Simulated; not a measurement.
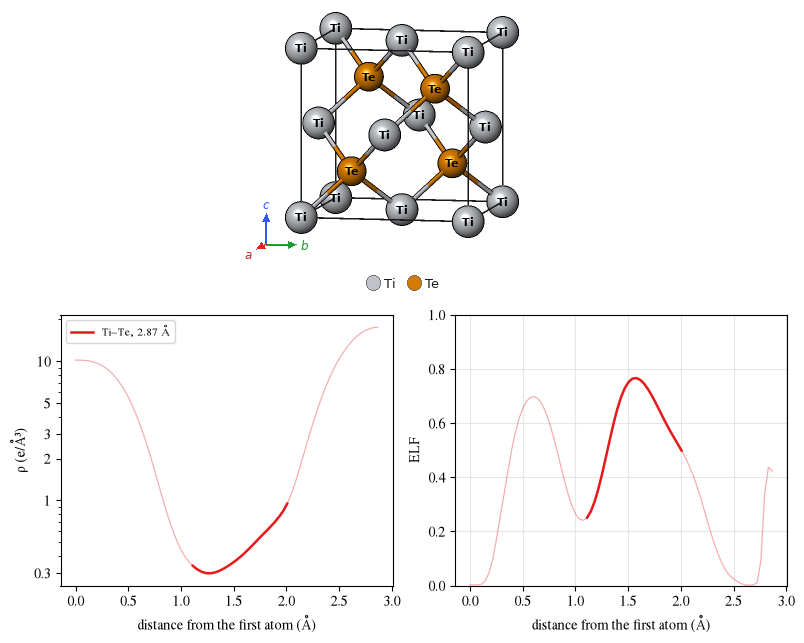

Figure. TiTe. Valence pseudo-density and electron localisation function along straight lines between neighbouring atoms. Thin, pale parts lie inside the atomic spheres. The structure is drawn too.

Space group F-43m; a generated structure, not necessarily the stable one; built by placing these elements on a known structure type; computed pressure about −6 GPa in this cell.

Computed with an electronic-structure code, Kohn-Sham DFT of a periodic cell, B3LYP, built-in PAW.

In a PAW calculation such maps are meaningful between the atoms, not at the nuclei.

Q: What can be read from the curves?

A: Ti–Te (2.87 Å): the density is about 0.33 e/Å³ at the midpoint, with its minimum of 0.3 e/Å³ about 1.3 Å from Ti; the ELF peaks at about 0.75 between the atoms.

The B3LYP single point behind this (2 atoms in its input) took 77 s of wall time on one NVIDIA H100 GPU, with 2 threads of AMD EPYC 7R13 (Zen 3). The host was shared, so the time is rough. The program was a development build.
